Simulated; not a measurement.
Run report: AlN2H4F, molecular dynamics (part 1 of 4)

- system: AlN2H4F
- method: RKS revPBE/def2-SVP

It belongs to a series of runs on one base structure; here: dynamics from the start. Figures and captions count atoms from 1; the log counts them from 0 in places.

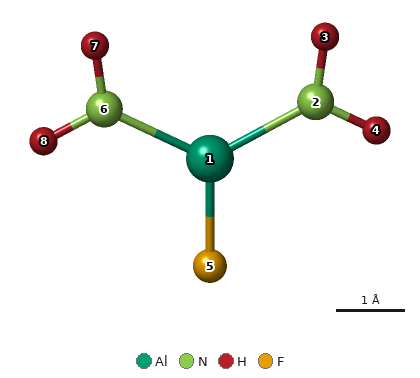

Fig. 1: The input geometry (ball-and-stick view, seen at a tilt; atoms are numbered from 1 in the order of the input). Sticks mark near contacts. Bond lengths as drawn: Al–F 1.69 Å, Al–N 1.78 Å and H–N 1.02 Å.

The input:
```yaml
crystal:
  periodic: [false, false, false]
  atoms:
    - { symbol: Al, position_ang: [-0.085616, 0.112673, 0.052285] }
    - { symbol: "N", position_ang: [-0.013923, -0.09174, 1.822068] }
    - { symbol: H, position_ang: [-0.806613, -0.275527, 2.439435] }
    - { symbol: H, position_ang: [0.847115, -0.034086, 2.369093] }
    - { symbol: F, position_ang: [1.350677, 0.446327, -0.769881] }
    - { symbol: "N", position_ang: [-1.586999, -0.020478, -0.900156] }
    - { symbol: H, position_ang: [-2.514549, -0.241943, -0.534358] }
    - { symbol: H, position_ang: [-1.632692, 0.104774, -1.913484] }
basis:
  gaussian: { orbitals: def2-SVP }
hamiltonian:
  xc: revpbe
md:
  timestep: 1.0
  n_steps: 250
  ensemble: nvt_nose_hoover
  temperature: 3000.0
  initial_velocities: maxwell_boltzmann
  seed: 535999
  nose_hoover: { tau: 100.0, chain_length: 3 }
  masses: [{ species: H, mass: 2.014 }]
```

Hardware: 2 threads of Intel Xeon @ 2.50GHz (Skylake/Cascade Lake), 12 GiB of memory available, shared host.

Command:
```bash
dft run input.yaml --threads 2 --pin off --max-ram 3072MiB --backend cpu --events-out ev --progress --plain --runs-dir out
```

Output:
```
Engine: dft, x86_64-unknown-linux-gnu
Functional definition: revPBE
  parameter kappa = 1.245
  parameter beta = 0.06672455060314922
  exchange = pbe_x(kappa = kappa, mu = beta*pi^2/3)
  correlation = pbe_c(beta = beta)
917 factors; their error is unknown
mean field evaluation 1: about -12335.8249 eV, gradient 9.3e1 eV
mean field evaluation 2: about -12264.6401 eV, gradient 1.6e2 eV
mean field evaluation 4: about -12352.0500 eV, gradient 2.5e1 eV
mean field evaluation 8: about -12353.0219 eV, gradient 1.2e-1 eV
mean field evaluation 16: about -12352.9716 eV, gradient 5.6e-5 eV
mean field -12352.97162742 eV, -453.9633341627 hartree, gradient 5.6e-5 eV, S^2 0.000000; 0 other end points of the search recorded, 0 dependent functions left out
the calculation of the forces begins
reference -12352.97167548 eV, -453.9633359291 hartree; 20, 20 occupied and 60, 60 virtual orbitals, 917 factors
md step     0: t =     0.00 fs  T =  3000.0 K  F+E_penalty+E_count = -12352.97162742 eV  E_kin = 2.326680 eV  conserved = -12350.64494744 eV  (26 SCF iters)
these checks for a lower state are left out or cut short: starts, cluster_reference, orbital_swaps, neighbouring_geometries, increment
917 factors; their error is unknown
mean field -12352.91912740 eV, -453.9614048226 hartree, gradient 2.4e-5 eV, S^2 0.000000; 0 other end points of the search recorded, 0 dependent functions left out
the calculation of the forces begins
reference -12352.91917535 eV, -453.9614065849 hartree; 20, 20 occupied and 60, 60 virtual orbitals, 917 factors
md step     1: t =     1.00 fs  T =  2934.1 K  F+E_penalty+E_count = -12352.91912740 eV  E_kin = 2.275603 eV  conserved = -12350.64352607 eV  (27 SCF iters)
[... from here on the SCF iterations and repeated set-up lines of each step are left out, up to the last step ...]
md step     2: t =     2.00 fs  T =  2779.6 K  F+E_penalty+E_count = -12352.79382744 eV  E_kin = 2.155751 eV  conserved = -12350.63809025 eV  (27 SCF iters)
md step     3: t =     3.00 fs  T =  2635.8 K  F+E_penalty+E_count = -12352.67909393 eV  E_kin = 2.044219 eV  conserved = -12350.63493046 eV  (28 SCF iters)
md step     4: t =     4.00 fs  T =  2561.2 K  F+E_penalty+E_count = -12352.62378484 eV  E_kin = 1.986340 eV  conserved = -12350.63758969 eV  (28 SCF iters)
md step     5: t =     5.00 fs  T =  2517.0 K  F+E_penalty+E_count = -12352.59322030 eV  E_kin = 1.952094 eV  conserved = -12350.64141413 eV  (28 SCF iters)
md step     6: t =     6.00 fs  T =  2435.3 K  F+E_penalty+E_count = -12352.53050405 eV  E_kin = 1.888726 eV  conserved = -12350.64226889 eV  (28 SCF iters)
md step     7: t =     7.00 fs  T =  2294.3 K  F+E_penalty+E_count = -12352.41912247 eV  E_kin = 1.779351 eV  conserved = -12350.64052536 eV  (28 SCF iters)
md step     8: t =     8.00 fs  T =  2124.2 K  F+E_penalty+E_count = -12352.28391366 eV  E_kin = 1.647408 eV  conserved = -12350.63758569 eV  (28 SCF iters)
md step     9: t =     9.00 fs  T =  1980.2 K  F+E_penalty+E_count = -12352.16935681 eV  E_kin = 1.535795 eV  conserved = -12350.63503864 eV  (27 SCF iters)
md step    10: t =    10.00 fs  T =  1906.8 K  F+E_penalty+E_count = -12352.11207509 eV  E_kin = 1.478869 eV  conserved = -12350.63516013 eV  (28 SCF iters)
md step    11: t =    11.00 fs  T =  1897.6 K  F+E_penalty+E_count = -12352.10767026 eV  E_kin = 1.471724 eV  conserved = -12350.63847593 eV  (29 SCF iters)
md step    12: t =    12.00 fs  T =  1890.8 K  F+E_penalty+E_count = -12352.10541627 eV  E_kin = 1.466463 eV  conserved = -12350.64216460 eV  (28 SCF iters)
md step    13: t =    13.00 fs  T =  1822.0 K  F+E_penalty+E_count = -12352.05137426 eV  E_kin = 1.413050 eV  conserved = -12350.64231056 eV  (28 SCF iters)
md step    14: t =    14.00 fs  T =  1694.0 K  F+E_penalty+E_count = -12351.94673364 eV  E_kin = 1.313834 eV  conserved = -12350.63772881 eV  (28 SCF iters)
md step    15: t =    15.00 fs  T =  1588.4 K  F+E_penalty+E_count = -12351.85987571 eV  E_kin = 1.231881 eV  conserved = -12350.63372190 eV  (28 SCF iters)
md step    16: t =    16.00 fs  T =  1571.1 K  F+E_penalty+E_count = -12351.84780501 eV  E_kin = 1.218509 eV  conserved = -12350.63600490 eV  (28 SCF iters)
md step    17: t =    17.00 fs  T =  1606.3 K  F+E_penalty+E_count = -12351.87879978 eV  E_kin = 1.245754 eV  conserved = -12350.64086019 eV  (28 SCF iters)
md step    18: t =    18.00 fs  T =  1607.7 K  F+E_penalty+E_count = -12351.88034827 eV  E_kin = 1.246870 eV  conserved = -12350.64252867 eV  (27 SCF iters)
md step    19: t =    19.00 fs  T =  1536.5 K  F+E_penalty+E_count = -12351.82207379 eV  E_kin = 1.191619 eV  conserved = -12350.64082997 eV  (30 SCF iters)
md step    20: t =    20.00 fs  T =  1418.2 K  F+E_penalty+E_count = -12351.72597704 eV  E_kin = 1.099876 eV  conserved = -12350.63783633 eV  (30 SCF iters)
md step    21: t =    21.00 fs  T =  1308.6 K  F+E_penalty+E_count = -12351.63706435 eV  E_kin = 1.014930 eV  conserved = -12350.63523808 eV  (29 SCF iters)
md step    22: t =    22.00 fs  T =  1256.1 K  F+E_penalty+E_count = -12351.59439859 eV  E_kin = 0.974162 eV  conserved = -12350.63474163 eV  (29 SCF iters)
md step    23: t =    23.00 fs  T =  1267.5 K  F+E_penalty+E_count = -12351.60419780 eV  E_kin = 0.983000 eV  conserved = -12350.63719963 eV  (28 SCF iters)
md step    24: t =    24.00 fs  T =  1296.6 K  F+E_penalty+E_count = -12351.62886354 eV  E_kin = 1.005585 eV  conserved = -12350.64092008 eV  (29 SCF iters)
md step    25: t =    25.00 fs  T =  1276.6 K  F+E_penalty+E_count = -12351.61333821 eV  E_kin = 0.990111 eV  conserved = -12350.64263075 eV  (28 SCF iters)
md step    26: t =    26.00 fs  T =  1181.1 K  F+E_penalty+E_count = -12351.53479073 eV  E_kin = 0.915990 eV  conserved = -12350.64000100 eV  (30 SCF iters)
md step    27: t =    27.00 fs  T =  1062.3 K  F+E_penalty+E_count = -12351.43558190 eV  E_kin = 0.823845 eV  conserved = -12350.63468717 eV  (27 SCF iters)
md step    28: t =    28.00 fs  T =  1012.4 K  F+E_penalty+E_count = -12351.39356316 eV  E_kin = 0.785160 eV  conserved = -12350.63307914 eV  (30 SCF iters)
md step    29: t =    29.00 fs  T =  1057.8 K  F+E_penalty+E_count = -12351.43148036 eV  E_kin = 0.820405 eV  conserved = -12350.63758659 eV  (30 SCF iters)
md step    30: t =    30.00 fs  T =  1123.7 K  F+E_penalty+E_count = -12351.48516076 eV  E_kin = 0.871460 eV  conserved = -12350.64226047 eV  (29 SCF iters)
md step    31: t =    31.00 fs  T =  1123.8 K  F+E_penalty+E_count = -12351.48358587 eV  E_kin = 0.871579 eV  conserved = -12350.64279169 eV  (29 SCF iters)
md step    32: t =    32.00 fs  T =  1040.7 K  F+E_penalty+E_count = -12351.41434507 eV  E_kin = 0.807134 eV  conserved = -12350.64025017 eV  (30 SCF iters)
md step    33: t =    33.00 fs  T =   918.9 K  F+E_penalty+E_count = -12351.31433341 eV  E_kin = 0.712641 eV  conserved = -12350.63687756 eV  (30 SCF iters)
md step    34: t =    34.00 fs  T =   823.6 K  F+E_penalty+E_count = -12351.23593209 eV  E_kin = 0.638732 eV  conserved = -12350.63439374 eV  (30 SCF iters)
md step    35: t =    35.00 fs  T =   802.5 K  F+E_penalty+E_count = -12351.21761010 eV  E_kin = 0.622423 eV  conserved = -12350.63435251 eV  (29 SCF iters)
md step    36: t =    36.00 fs  T =   855.7 K  F+E_penalty+E_count = -12351.25951632 eV  E_kin = 0.663619 eV  conserved = -12350.63717546 eV  (30 SCF iters)
md step    37: t =    37.00 fs  T =   929.1 K  F+E_penalty+E_count = -12351.31811634 eV  E_kin = 0.720570 eV  conserved = -12350.64120531 eV  (27 SCF iters)
md step    38: t =    38.00 fs  T =   947.8 K  F+E_penalty+E_count = -12351.33235779 eV  E_kin = 0.735047 eV  conserved = -12350.64358271 eV  (30 SCF iters)
md step    39: t =    39.00 fs  T =   872.4 K  F+E_penalty+E_count = -12351.26921782 eV  E_kin = 0.676600 eV  conserved = -12350.64152778 eV  (30 SCF iters)
md step    40: t =    40.00 fs  T =   748.5 K  F+E_penalty+E_count = -12351.16452425 eV  E_kin = 0.580513 eV  conserved = -12350.63536729 eV  (30 SCF iters)
md step    41: t =    41.00 fs  T =   686.4 K  F+E_penalty+E_count = -12351.11061680 eV  E_kin = 0.532369 eV  conserved = -12350.63186105 eV  (29 SCF iters)
md step    42: t =    42.00 fs  T =   745.1 K  F+E_penalty+E_count = -12351.15782338 eV  E_kin = 0.577834 eV  conserved = -12350.63594998 eV  (30 SCF iters)
md step    43: t =    43.00 fs  T =   857.0 K  F+E_penalty+E_count = -12351.24791667 eV  E_kin = 0.664639 eV  conserved = -12350.64196793 eV  (30 SCF iters)
md step    44: t =    44.00 fs  T =   912.4 K  F+E_penalty+E_count = -12351.28944155 eV  E_kin = 0.707641 eV  conserved = -12350.64361430 eV  (30 SCF iters)
md step    45: t =    45.00 fs  T =   871.0 K  F+E_penalty+E_count = -12351.25135182 eV  E_kin = 0.675516 eV  conserved = -12350.64090500 eV  (30 SCF iters)
md step    46: t =    46.00 fs  T =   776.7 K  F+E_penalty+E_count = -12351.17085311 eV  E_kin = 0.602382 eV  conserved = -12350.63664943 eV  (31 SCF iters)
md step    47: t =    47.00 fs  T =   708.0 K  F+E_penalty+E_count = -12351.11184683 eV  E_kin = 0.549067 eV  conserved = -12350.63385640 eV  (30 SCF iters)
md step    48: t =    48.00 fs  T =   717.9 K  F+E_penalty+E_count = -12351.11713239 eV  E_kin = 0.556805 eV  conserved = -12350.63428226 eV  (29 SCF iters)
md step    49: t =    49.00 fs  T =   800.8 K  F+E_penalty+E_count = -12351.18108119 eV  E_kin = 0.621075 eV  conserved = -12350.63712820 eV  (30 SCF iters)
md step    50: t =    50.00 fs  T =   903.7 K  F+E_penalty+E_count = -12351.26040924 eV  E_kin = 0.700850 eV  conserved = -12350.64034701 eV  (30 SCF iters)
md step    51: t =    51.00 fs  T =   965.3 K  F+E_penalty+E_count = -12351.30585255 eV  E_kin = 0.748651 eV  conserved = -12350.64212342 eV  (29 SCF iters)
md step    52: t =    52.00 fs  T =   957.1 K  F+E_penalty+E_count = -12351.29340903 eV  E_kin = 0.742288 eV  conserved = -12350.64041141 eV  (30 SCF iters)
md step    53: t =    53.00 fs  T =   920.1 K  F+E_penalty+E_count = -12351.25469010 eV  E_kin = 0.713597 eV  conserved = -12350.63476462 eV  (29 SCF iters)
md step    54: t =    54.00 fs  T =   957.5 K  F+E_penalty+E_count = -12351.27526058 eV  E_kin = 0.742612 eV  conserved = -12350.63081805 eV  (29 SCF iters)
md step    55: t =    55.00 fs  T =  1133.7 K  F+E_penalty+E_count = -12351.41047019 eV  E_kin = 0.879215 eV  conserved = -12350.63456375 eV  (28 SCF iters)
md step    56: t =    56.00 fs  T =  1385.5 K  F+E_penalty+E_count = -12351.60615876 eV  E_kin = 1.074531 eV  conserved = -12350.64126962 eV  (28 SCF iters)
md step    57: t =    57.00 fs  T =  1593.8 K  F+E_penalty+E_count = -12351.76213987 eV  E_kin = 1.236126 eV  conserved = -12350.64329405 eV  (30 SCF iters)
md step    58: t =    58.00 fs  T =  1711.2 K  F+E_penalty+E_count = -12351.84148745 eV  E_kin = 1.327143 eV  conserved = -12350.64024661 eV  (29 SCF iters)
md step    59: t =    59.00 fs  T =  1782.2 K  F+E_penalty+E_count = -12351.88345873 eV  E_kin = 1.382175 eV  conserved = -12350.63644446 eV  (29 SCF iters)
md step    60: t =    60.00 fs  T =  1873.3 K  F+E_penalty+E_count = -12351.94312745 eV  E_kin = 1.452848 eV  conserved = -12350.63527385 eV  (29 SCF iters)
md step    61: t =    61.00 fs  T =  2010.0 K  F+E_penalty+E_count = -12352.03995756 eV  E_kin = 1.558910 eV  conserved = -12350.63663226 eV  (30 SCF iters)
md step    62: t =    62.00 fs  T =  2170.2 K  F+E_penalty+E_count = -12352.15492374 eV  E_kin = 1.683144 eV  conserved = -12350.63890387 eV  (30 SCF iters)
md step    63: t =    63.00 fs  T =  2309.2 K  F+E_penalty+E_count = -12352.25241688 eV  E_kin = 1.790895 eV  conserved = -12350.64114237 eV  (29 SCF iters)
md step    64: t =    64.00 fs  T =  2382.4 K  F+E_penalty+E_count = -12352.29718325 eV  E_kin = 1.847728 eV  conserved = -12350.64228310 eV  (28 SCF iters)
md step    65: t =    65.00 fs  T =  2371.5 K  F+E_penalty+E_count = -12352.27337616 eV  E_kin = 1.839253 eV  conserved = -12350.64044554 eV  (28 SCF iters)
md step    66: t =    66.00 fs  T =  2313.7 K  F+E_penalty+E_count = -12352.21055315 eV  E_kin = 1.794403 eV  conserved = -12350.63588024 eV  (28 SCF iters)
md step    67: t =    67.00 fs  T =  2287.1 K  F+E_penalty+E_count = -12352.17449423 eV  E_kin = 1.773750 eV  conserved = -12350.63375120 eV  (27 SCF iters)
md step    68: t =    68.00 fs  T =  2324.9 K  F+E_penalty+E_count = -12352.19408174 eV  E_kin = 1.803096 eV  conserved = -12350.63741558 eV  (28 SCF iters)
md step    69: t =    69.00 fs  T =  2366.3 K  F+E_penalty+E_count = -12352.21708644 eV  E_kin = 1.835213 eV  conserved = -12350.64206446 eV  (29 SCF iters)
md step    70: t =    70.00 fs  T =  2331.1 K  F+E_penalty+E_count = -12352.17572183 eV  E_kin = 1.807879 eV  conserved = -12350.64191794 eV  (29 SCF iters)
md step    71: t =    71.00 fs  T =  2217.8 K  F+E_penalty+E_count = -12352.06981568 eV  E_kin = 1.720047 eV  conserved = -12350.63739143 eV  (28 SCF iters)
md step    72: t =    72.00 fs  T =  2102.5 K  F+E_penalty+E_count = -12351.96359138 eV  E_kin = 1.630613 eV  conserved = -12350.63357570 eV  (29 SCF iters)
md step    73: t =    73.00 fs  T =  2054.5 K  F+E_penalty+E_count = -12351.91379393 eV  E_kin = 1.593410 eV  conserved = -12350.63357782 eV  (30 SCF iters)
md step    74: t =    74.00 fs  T =  2080.3 K  F+E_penalty+E_count = -12351.92316927 eV  E_kin = 1.613406 eV  conserved = -12350.63560206 eV  (29 SCF iters)
md step    75: t =    75.00 fs  T =  2143.6 K  F+E_penalty+E_count = -12351.96114161 eV  E_kin = 1.662504 eV  conserved = -12350.63750685 eV  (29 SCF iters)
md step    76: t =    76.00 fs  T =  2202.8 K  F+E_penalty+E_count = -12351.99517296 eV  E_kin = 1.708386 eV  conserved = -12350.63917278 eV  (28 SCF iters)
md step    77: t =    77.00 fs  T =  2222.4 K  F+E_penalty+E_count = -12351.99759135 eV  E_kin = 1.723612 eV  conserved = -12350.64022796 eV  (29 SCF iters)
md step    78: t =    78.00 fs  T =  2186.3 K  F+E_penalty+E_count = -12351.95434979 eV  E_kin = 1.695630 eV  conserved = -12350.63887665 eV  (30 SCF iters)
md step    79: t =    79.00 fs  T =  2125.3 K  F+E_penalty+E_count = -12351.88936681 eV  E_kin = 1.648326 eV  conserved = -12350.63489385 eV  (29 SCF iters)
md step    80: t =    80.00 fs  T =  2109.8 K  F+E_penalty+E_count = -12351.86170484 eV  E_kin = 1.636242 eV  conserved = -12350.63286550 eV  (29 SCF iters)
md step    81: t =    81.00 fs  T =  2171.0 K  F+E_penalty+E_count = -12351.89903626 eV  E_kin = 1.683739 eV  conserved = -12350.63649233 eV  (27 SCF iters)
md step    82: t =    82.00 fs  T =  2246.2 K  F+E_penalty+E_count = -12351.94831890 eV  E_kin = 1.742086 eV  conserved = -12350.64174894 eV  (28 SCF iters)
md step    83: t =    83.00 fs  T =  2242.4 K  F+E_penalty+E_count = -12351.93166765 eV  E_kin = 1.739136 eV  conserved = -12350.64268115 eV  (28 SCF iters)
md step    84: t =    84.00 fs  T =  2139.4 K  F+E_penalty+E_count = -12351.83319178 eV  E_kin = 1.659257 eV  conserved = -12350.63844679 eV  (29 SCF iters)
md step    85: t =    85.00 fs  T =  2009.3 K  F+E_penalty+E_count = -12351.71363935 eV  E_kin = 1.558352 eV  conserved = -12350.63347678 eV  (28 SCF iters)
md step    86: t =    86.00 fs  T =  1940.5 K  F+E_penalty+E_count = -12351.64614898 eV  E_kin = 1.504947 eV  conserved = -12350.63249683 eV  (27 SCF iters)
md step    87: t =    87.00 fs  T =  1956.0 K  F+E_penalty+E_count = -12351.64767805 eV  E_kin = 1.516997 eV  conserved = -12350.63499082 eV  (27 SCF iters)
md step    88: t =    88.00 fs  T =  2013.6 K  F+E_penalty+E_count = -12351.68184693 eV  E_kin = 1.561648 eV  conserved = -12350.63785175 eV  (28 SCF iters)
md step    89: t =    89.00 fs  T =  2055.0 K  F+E_penalty+E_count = -12351.70222716 eV  E_kin = 1.593798 eV  conserved = -12350.63983513 eV  (28 SCF iters)
md step    90: t =    90.00 fs  T =  2039.0 K  F+E_penalty+E_count = -12351.67617352 eV  E_kin = 1.581352 eV  conserved = -12350.64013633 eV  (29 SCF iters)
md step    91: t =    91.00 fs  T =  1962.8 K  F+E_penalty+E_count = -12351.60048429 eV  E_kin = 1.522246 eV  conserved = -12350.63721500 eV  (28 SCF iters)
md step    92: t =    92.00 fs  T =  1881.4 K  F+E_penalty+E_count = -12351.51963296 eV  E_kin = 1.459101 eV  conserved = -12350.63270023 eV  (27 SCF iters)
md step    93: t =    93.00 fs  T =  1867.6 K  F+E_penalty+E_count = -12351.49611997 eV  E_kin = 1.448462 eV  conserved = -12350.63275850 eV  (28 SCF iters)
md step    94: t =    94.00 fs  T =  1916.1 K  F+E_penalty+E_count = -12351.52650531 eV  E_kin = 1.486084 eV  conserved = -12350.63864079 eV  (28 SCF iters)
md step    95: t =    95.00 fs  T =  1927.7 K  F+E_penalty+E_count = -12351.52695654 eV  E_kin = 1.495051 eV  conserved = -12350.64351149 eV  (28 SCF iters)
md step    96: t =    96.00 fs  T =  1819.7 K  F+E_penalty+E_count = -12351.42845431 eV  E_kin = 1.411255 eV  conserved = -12350.64191157 eV  (26 SCF iters)
md step    97: t =    97.00 fs  T =  1623.3 K  F+E_penalty+E_count = -12351.25731486 eV  E_kin = 1.258968 eV  conserved = -12350.63515595 eV  (28 SCF iters)
md step    98: t =    98.00 fs  T =  1458.4 K  F+E_penalty+E_count = -12351.11406844 eV  E_kin = 1.131092 eV  conserved = -12350.63067319 eV  (28 SCF iters)
md step    99: t =    99.00 fs  T =  1406.8 K  F+E_penalty+E_count = -12351.06613684 eV  E_kin = 1.091049 eV  conserved = -12350.63297160 eV  (28 SCF iters)
md step   100: t =   100.00 fs  T =  1437.0 K  F+E_penalty+E_count = -12351.08395521 eV  E_kin = 1.114512 eV  conserved = -12350.63750121 eV  (28 SCF iters)
md step   101: t =   101.00 fs  T =  1466.7 K  F+E_penalty+E_count = -12351.09884093 eV  E_kin = 1.137491 eV  conserved = -12350.63985575 eV  (28 SCF iters)
md step   102: t =   102.00 fs  T =  1443.0 K  F+E_penalty+E_count = -12351.06990377 eV  E_kin = 1.119156 eV  conserved = -12350.63977949 eV  (27 SCF iters)
md step   103: t =   103.00 fs  T =  1364.9 K  F+E_penalty+E_count = -12350.99661886 eV  E_kin = 1.058596 eV  conserved = -12350.63726168 eV  (28 SCF iters)
md step   104: t =   104.00 fs  T =  1281.4 K  F+E_penalty+E_count = -12350.91804973 eV  E_kin = 0.993782 eV  conserved = -12350.63317597 eV  (28 SCF iters)
md step   105: t =   105.00 fs  T =  1263.5 K  F+E_penalty+E_count = -12350.89329737 eV  E_kin = 0.979941 eV  conserved = -12350.63161151 eV  (28 SCF iters)
md step   106: t =   106.00 fs  T =  1334.4 K  F+E_penalty+E_count = -12350.94199647 eV  E_kin = 1.034900 eV  conserved = -12350.63493828 eV  (28 SCF iters)
md step   107: t =   107.00 fs  T =  1432.0 K  F+E_penalty+E_count = -12351.01246723 eV  E_kin = 1.110638 eV  conserved = -12350.63992061 eV  (28 SCF iters)
md step   108: t =   108.00 fs  T =  1463.5 K  F+E_penalty+E_count = -12351.02824704 eV  E_kin = 1.134997 eV  conserved = -12350.64210088 eV  (27 SCF iters)
md step   109: t =   109.00 fs  T =  1389.2 K  F+E_penalty+E_count = -12350.95709234 eV  E_kin = 1.077442 eV  conserved = -12350.63912775 eV  (28 SCF iters)
md step   110: t =   110.00 fs  T =  1265.6 K  F+E_penalty+E_count = -12350.84543413 eV  E_kin = 0.981528 eV  conserved = -12350.63329646 eV  (30 SCF iters)
md step   111: t =   111.00 fs  T =  1196.1 K  F+E_penalty+E_count = -12350.78009614 eV  E_kin = 0.927650 eV  conserved = -12350.63105284 eV  (29 SCF iters)
md step   112: t =   112.00 fs  T =  1226.2 K  F+E_penalty+E_count = -12350.79698867 eV  E_kin = 0.950962 eV  conserved = -12350.63372624 eV  (29 SCF iters)
md step   113: t =   113.00 fs  T =  1315.6 K  F+E_penalty+E_count = -12350.85953420 eV  E_kin = 1.020298 eV  conserved = -12350.63649668 eV  (30 SCF iters)
md step   114: t =   114.00 fs  T =  1408.6 K  F+E_penalty+E_count = -12350.92226018 eV  E_kin = 1.092440 eV  conserved = -12350.63733815 eV  (29 SCF iters)
md step   115: t =   115.00 fs  T =  1479.6 K  F+E_penalty+E_count = -12350.96623392 eV  E_kin = 1.147511 eV  conserved = -12350.63711690 eV  (28 SCF iters)
md step   116: t =   116.00 fs  T =  1530.2 K  F+E_penalty+E_count = -12350.99280622 eV  E_kin = 1.186728 eV  conserved = -12350.63579655 eV  (30 SCF iters)
md step   117: t =   117.00 fs  T =  1586.6 K  F+E_penalty+E_count = -12351.02250273 eV  E_kin = 1.230517 eV  conserved = -12350.63341072 eV  (29 SCF iters)
md step   118: t =   118.00 fs  T =  1690.1 K  F+E_penalty+E_count = -12351.08943579 eV  E_kin = 1.310767 eV  conserved = -12350.63237003 eV  (29 SCF iters)
```
